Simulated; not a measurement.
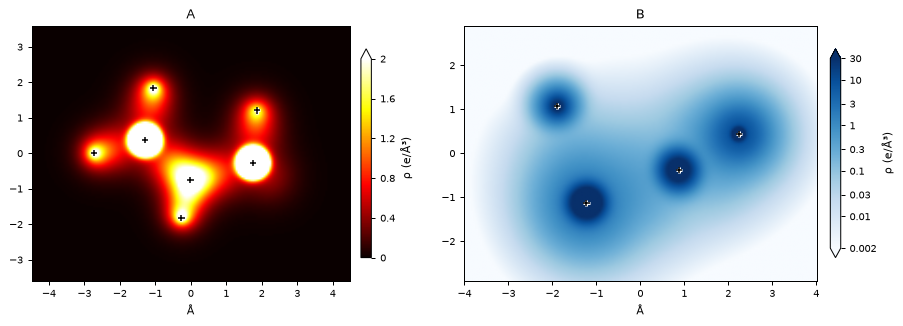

The electron density of 2 systems, each on a plane through atoms (crosses mark nuclei in the plane).

All numbers below come from isolated molecule in a Gaussian basis; Kohn-Sham density functional theory, functional PBE0.

System 1: CH₅FSi₂, the plane of atoms C1, Si3 and H6. Geometry: B3LYP-D3(BJ)/def2-SVP.

```xyz
9

C    -2.0812   -0.5284   -1.2774
F     0.0234   -2.1957   -0.2580
Si   -3.2619    0.3739   -0.4224
Si   -1.5324   -2.2045   -0.7631
H    -1.6433   -0.0793   -2.1773
H    -3.9132   -0.1478    0.8024
H    -3.7440    1.7130   -0.8419
H    -2.3671   -2.6726    0.3777
H    -1.5854   -3.1774   -1.8890
```

System 2: AlLiOSe (SMILES [Li][Se][Al+][O-]), the molecular plane. Geometry: PBE0-D4/def2-TZVP.

```xyz
4

Al   -1.2021    0.6955   -0.0659
Li    0.9025    0.7870    2.2504
O    -1.5081   -0.6631   -0.8602
Se   -0.4966    2.3441    1.2607
```

Question: Which map belongs to which system?

Answer: Panel A is system 1, CH₅FSi₂: the plane holds C, Si and H. C–Si (1.71 Å): the density is about 1.2 e/Å³ at the midpoint. Panel B is system 2, AlLiOSe: the plane holds Al, Li, O and Se. Al–O (1.60 Å): ρ is about 1.1 e/Å³ halfway.

Run times: of two timed runs behind this (inputs of 4 to 9 atoms), the shorter took 6.9 s of wall time and the longer 15 s, on 1 to 2 threads of AMD EPYC 7R43 (Zen 3) or Intel Xeon Platinum 8488C (Sapphire Rapids). The hosts were shared with other jobs. The program was a development build.
